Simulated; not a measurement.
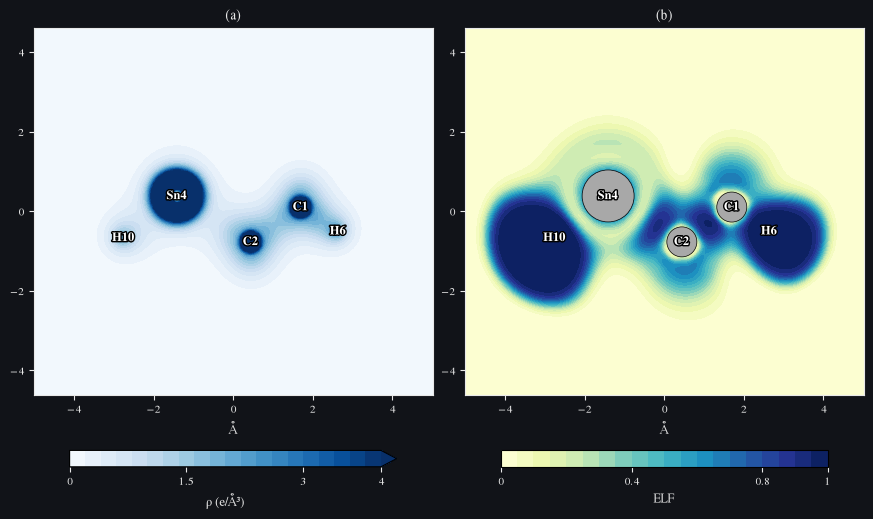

*C$_{3}$H$_{10}$Sn (SMILES C[CH2][SnH2][CH3]). (a) electron density; (b) ELF on the plane of atoms C1, C2 and Sn4. Grey discs cover the atomic cores in the ELF map.*

Geometry: B3LYP-D3(BJ)/def2-SVP; core potentials replace the inner electrons of Sn.

The calculation used isolated molecule in a Gaussian basis; Kohn-Sham density functional theory, functional PBE0.

```xyz
14

C    -2.6896   -1.0133   -0.3579
C    -1.2124   -0.6751   -0.5672
C    -2.0094    2.4925   -1.9635
Sn   -0.7995    1.4665   -0.4787
H    -3.3304   -0.5383   -1.1193
H    -2.8708   -2.1006   -0.4152
H    -3.0510   -0.6756    0.6276
H    -0.5806   -1.1652    0.1909
H    -0.8597   -1.0295   -1.5495
H     0.8744    1.7725   -0.7757
H    -1.2001    2.0624    1.0937
H    -3.0750    2.2950   -1.7762
H    -1.7513    2.1321   -2.9701
H    -1.8350    3.5770   -1.9170
```

What does the map show?

The section cuts through C, Sn and H sites. C–C (1.53 Å): the density is about 1.6 e/Å³ at the midpoint; the ELF peaks at about 0.95 between the atoms: a shared electron pair. C–Sn (2.18 Å): ρ at the midpoint is about 0.68 e/Å³; the ELF peaks at about 0.90 in the valence shell of C, 0.7 Å from its nucleus, and drops to about 0.20 between the two atoms. C–H (1.10 Å): the density is about 2 e/Å³ at the midpoint; the ELF climbs to about 1 towards the hydrogen, as it does in any bond to H: a covalent bond by its length. Sn–H (1.73 Å): the density is about 1.1 e/Å³ at the midpoint; the ELF climbs to about 1 towards the hydrogen.

The run behind this (14 atoms in its input) took 9.3 s of wall time on 2 threads of Arm Neoverse V2. The command was `dft run input.yaml --threads 2 --pin off --max-ram 4350MiB --events-out events.jsonl --progress --plain --runs-dir runs`. The host was shared, and the program was a development build.
